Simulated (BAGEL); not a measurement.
# SiCl3F (SiFCl3): HF/3-21G (density fitting with qzvpp-jkfit)

What is the vertical ionisation energy of SiCl3F (SiFCl3) at HF/3-21G (density fitting with qzvpp-jkfit)? 

The results are computed with BAGEL 1.2.2.

1 further run of the same task is left out (it didn't finish). Runs told in other sessions of the task aren't counted.

## Step 1: Starting point

SiCl3F: 5 atoms, total charge 0, spin state singlet. As SMILES, `F[Si](Cl)(Cl)Cl`. The coordinates come from a GFN2-xTB relaxation.

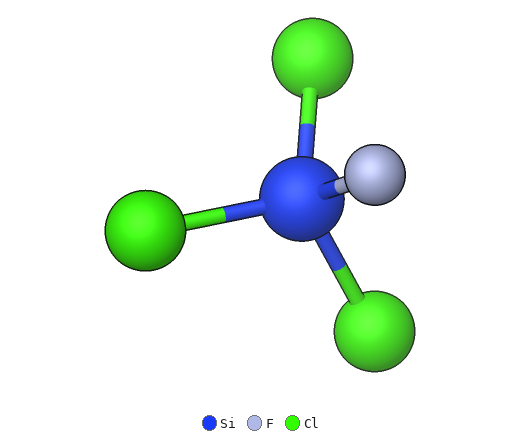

Viewed from a chosen angle; silicon blue, fluorine light blue, chlorine green.

## Step 2: The energy at HF/3-21G (density fitting with qzvpp-jkfit)

job.json

```json
{ "bagel": [

{
  "title": "molecule",
  "basis": "3-21g",
  "df_basis": "qzvpp-jkfit",
  "angstrom": true,
  "geometry": [
    { "atom": "Si", "xyz": [       0.001240,       0.000280,       0.001110 ] },
    { "atom": "F", "xyz": [       0.008020,      -0.015930,       1.611740 ] },
    { "atom": "Cl", "xyz": [       1.917960,       0.008800,      -0.546760 ] },
    { "atom": "Cl", "xyz": [      -0.968370,       1.664060,      -0.517190 ] },
    { "atom": "Cl", "xyz": [      -0.958850,      -1.657200,      -0.548890 ] }
  ]
},

{ "title": "hf" },

{ "title": "print", "file": "orbitals.molden", "orbitals": true }

]}
```

Command:

```
$ BAGEL_NUM_THREADS=1 BAGEL job.json > job.out
```

What it wrote:

```text
* using 1 threads per process

  ===============================================================
  ===============================================================

  *** Geometry ***

  { "atom" : "Si", "xyz" : [      0.002343,      0.000529,      0.002098 ] },
  { "atom" : "F", "xyz" : [      0.015156,     -0.030103,      3.045747 ] },
  { "atom" : "Cl", "xyz" : [      3.624419,      0.016630,     -1.033227 ] },
  { "atom" : "Cl", "xyz" : [     -1.829954,      3.144618,     -0.977347 ] },
  { "atom" : "Cl", "xyz" : [     -1.811964,     -3.131654,     -1.037252 ] },

  Number of auxiliary basis functions:      589

  Since a DF basis is specified, we compute 2- and 3-index integrals:
    o Being stored without compression. Storage requirement is 0.018 GB

  Number of basis functions:       61
  Number of electrons      :       74

    * METHOD: MOLECULE                             0.44

  *** RHF ***

  === Nuclear Repulsion ===
   453.2208768260

      * DIIS with orbital gradients will be used.

  === RHF iteration (3-21g) ===
      0      -1758.20598453          0.01730035           0.15
      1      -1758.32359333          0.00982501           0.14
      2      -1758.35306503          0.00076719           0.14
      3      -1758.35347366          0.00023278           0.14
      4      -1758.35352779          0.00004095           0.14
      5      -1758.35352967          0.00001050           0.14
      6      -1758.35352977          0.00000224           0.15
      7      -1758.35352978          0.00000051           0.14
      8      -1758.35352978          0.00000019           0.14
      9      -1758.35352978          0.00000005           0.14
     10      -1758.35352978          0.00000001           0.14
    * SCF iteration converged.

    * Permanent dipole moment:
           (   -0.004506,    -0.003673,     0.302264) a.u.

    * METHOD: HF                                   1.84

    * METHOD: PRINT                                0.01

  ===============================================================
```

Wall time 2.5 s (1 thread of Arm Neoverse N1, shared host); peak memory 0.12 GiB.

## Step 3: The doublet cation

calc.json

```json
{ "bagel": [

{
  "title": "molecule",
  "basis": "3-21g",
  "df_basis": "qzvpp-jkfit",
  "angstrom": true,
  "geometry": [
    { "atom": "Si", "xyz": [    0.001240,    0.000280,    0.001110 ] },
    { "atom": "F", "xyz": [    0.008020,   -0.015930,    1.611740 ] },
    { "atom": "Cl", "xyz": [    1.917960,    0.008800,   -0.546760 ] },
    { "atom": "Cl", "xyz": [   -0.968370,    1.664060,   -0.517190 ] },
    { "atom": "Cl", "xyz": [   -0.958850,   -1.657200,   -0.548890 ] }
  ]
},
{
  "title": "uhf",
  "charge": 1,
  "nopen": 1
},
{
  "title": "print",
  "file": "orbitals.molden",
  "orbitals": true
}

]}
```

Command:

```
$ BAGEL_NUM_THREADS=1 BAGEL calc.json > calc.out
```

What it wrote:

```text
* using 1 threads per process

  ===============================================================
  ===============================================================

  *** Geometry ***

  { "atom" : "Si", "xyz" : [      0.002343,      0.000529,      0.002098 ] },
  { "atom" : "F", "xyz" : [      0.015156,     -0.030103,      3.045747 ] },
  { "atom" : "Cl", "xyz" : [      3.624419,      0.016630,     -1.033227 ] },
  { "atom" : "Cl", "xyz" : [     -1.829954,      3.144618,     -0.977347 ] },
  { "atom" : "Cl", "xyz" : [     -1.811964,     -3.131654,     -1.037252 ] },

  Number of auxiliary basis functions:      589

  Since a DF basis is specified, we compute 2- and 3-index integrals:
    o Being stored without compression. Storage requirement is 0.018 GB

  Number of basis functions:       61
  Number of electrons      :       74

    * METHOD: MOLECULE                             0.45

  *** Open-shell HF ***

  === Nuclear Repulsion ===
   453.2208768260

      * DIIS with orbital gradients will be used.

  === UHF iteration (3-21g) ===
      0      -1757.70092715          0.03515054           0.29
      1      -1757.83049370          0.02143168           0.29
      2      -1757.85382432          0.01313728           0.29
      3      -1757.86560024          0.00048966           0.29
      4      -1757.86574685          0.00020855           0.29
      5      -1757.86579216          0.00010694           0.29
      6      -1757.86581095          0.00011992           0.29
      7      -1757.86578246          0.00008376           0.29
      8      -1757.86576263          0.00002142           0.29
      9      -1757.86576341          0.00000752           0.29
     10      -1757.86576371          0.00000442           0.29
     11      -1757.86576382          0.00000402           0.29
     12      -1757.86576389          0.00000401           0.29
     13      -1757.86576390          0.00000410           0.29
     14      -1757.86576389          0.00000390           0.28
     15      -1757.86576391          0.00000394           0.28
     16      -1757.86576391          0.00000389           0.28
     17      -1757.86576390          0.00000362           0.28
     18      -1757.86576385          0.00000317           0.28
     19      -1757.86576393          0.00000265           0.29
     20      -1757.86576399          0.00000235           0.28
     21      -1757.86576402          0.00000206           0.28
     22      -1757.86576402          0.00000192           0.29
     23      -1757.86576400          0.00000195           0.29
     24      -1757.86576402          0.00000211           0.29
     25      -1757.86576402          0.00000186           0.29
     26      -1757.86576401          0.00000184           0.29
     27      -1757.86576397          0.00000125           0.29
     28      -1757.86576396          0.00000108           0.29
     29      -1757.86576398          0.00000094           0.29
     30      -1757.86576401          0.00000084           0.29
     31      -1757.86576401          0.00000084           0.29
     32      -1757.86576401          0.00000083           0.29
     33      -1757.86576401          0.00000076           0.29
     34      -1757.86576401          0.00000064           0.29
     35      -1757.86576401          0.00000056           0.29
     36      -1757.86576401          0.00000057           0.29
     37      -1757.86576401          0.00000058           0.28
     38      -1757.86576401          0.00000049           0.29
     39      -1757.86576401          0.00000041           0.29
     40      -1757.86576401          0.00000038           0.29
     41      -1757.86576401          0.00000034           0.29
     42      -1757.86576401          0.00000031           0.29
     43      -1757.86576401          0.00000031           0.29
     44      -1757.86576401          0.00000030           0.29
     45      -1757.86576401          0.00000030           0.29
     46      -1757.86576401          0.00000030           0.28
     47      -1757.86576401          0.00000031           0.28
     48      -1757.86576401          0.00000030           0.29
     49      -1757.86576401          0.00000033           0.28
     50      -1757.86576401          0.00000018           0.28
     51      -1757.86576401          0.00000013           0.28
     52      -1757.86576401          0.00000014           0.28
     53      -1757.86576401          0.00000014           0.28
     54      -1757.86576401          0.00000013           0.29
     55      -1757.86576401          0.00000013           0.30
     56      -1757.86576401          0.00000013           0.30
     57      -1757.86576401          0.00000013           0.30
     58      -1757.86576401          0.00000013           0.31
     59      -1757.86576401          0.00000013           0.30
     60      -1757.86576401          0.00000013           0.29
     61      -1757.86576401          0.00000012           0.29
     62      -1757.86576401          0.00000012           0.30
     63      -1757.86576401          0.00000009           0.29
     64      -1757.86576401          0.00000009           0.29
     65      -1757.86576401          0.00000009           0.29
     66      -1757.86576401          0.00000009           0.29
     67      -1757.86576401          0.00000008           0.29
     68      -1757.86576401          0.00000006           0.29
     69      -1757.86576401          0.00000006           0.29
     70      -1757.86576401          0.00000006           0.29
     71      -1757.86576401          0.00000006           0.29
     72      -1757.86576401          0.00000006           0.29
     73      -1757.86576401          0.00000006           0.29
     74      -1757.86576401          0.00000006           0.29
     75      -1757.86576401          0.00000005           0.29
     76      -1757.86576401          0.00000004           0.29
     77      -1757.86576401          0.00000004           0.29
     78      -1757.86576401          0.00000003           0.29
     79      -1757.86576401          0.00000002           0.29
     80      -1757.86576401          0.00000002           0.29
     81      -1757.86576401          0.00000002           0.29
     82      -1757.86576401          0.00000001           0.28
     83      -1757.86576401          0.00000001           0.28
     84      -1757.86576401          0.00000001           0.29
     85      -1757.86576401          0.00000001           0.29
    * SCF iteration converged.

    * S^2 (UHF) is 0.7710

    * Permanent dipole moment:
           (   -0.008340,    -0.010451,     0.883287) a.u.

    * METHOD: UHF                                 25.08

    * METHOD: PRINT                                0.01

  ===============================================================
```

Run time: 26 s. Hardware: 1 thread of Arm Neoverse N1, shared host; peak memory 0.12 GiB.

## Step 4: Results

Level: HF/3-21G (density fitting with qzvpp-jkfit).

```
                                          quantity           value
                      singlet SiCl3F: total energy  -1758.35353 Eh
                     singlet SiCl3F: dipole moment          0.77 D
                       singlet SiCl3F: HOMO energy       -13.82 eV
                       singlet SiCl3F: LUMO energy         2.26 eV
                     singlet SiCl3F: HOMO–LUMO gap        16.08 eV
                      doublet cation: total energy  -1757.86576 Eh
                              doublet cation: ⟨S²⟩           0.771
vertical ionisation energy (to the doublet cation)       13.273 eV
```

**Reading.** Removing an electron at fixed nuclei costs 13.27 eV (1281 kJ/mol). The negative HOMO energy of the first species, 13.82 eV, lies 0.55 eV above that difference.
